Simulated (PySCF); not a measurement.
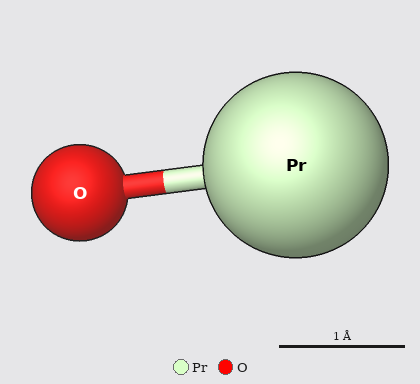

A diatomic species, drawn at its PBE0/x2c-SVPall (UKS) bond length. The species is neutral and a spin doublet. Singly occupied orbitals: φ↑ σ↓ δ↑. Program: PySCF 2.14.0; spin-free X2C-1e, Gaussian nucleus.

Give the equilibrium distance, the harmonic wavenumber and the dissociation energy to ground-configuration atoms with BHandHLYP/x2c-SVPall (UKS); PBE/x2c-SVPall (UKS); PBE0/x2c-SVPall (UKS).

The species is PrO.

```json
{"level": "BHandHLYP/x2c-SVPall (UKS)", "r_e (Å)": "1.784", "ω_e (cm⁻¹)": "895", "D_e (eV)": "6.59"}
{"level": "PBE/x2c-SVPall (UKS)", "r_e (Å)": "1.793", "ω_e (cm⁻¹)": "848", "D_e (eV)": "7.98"}
{"level": "PBE0/x2c-SVPall (UKS)", "r_e (Å)": "1.777", "ω_e (cm⁻¹)": "892", "D_e (eV)": "7.37"}
```

The determinant isn't a pure spin state (⟨S²⟩ up to 1.76).
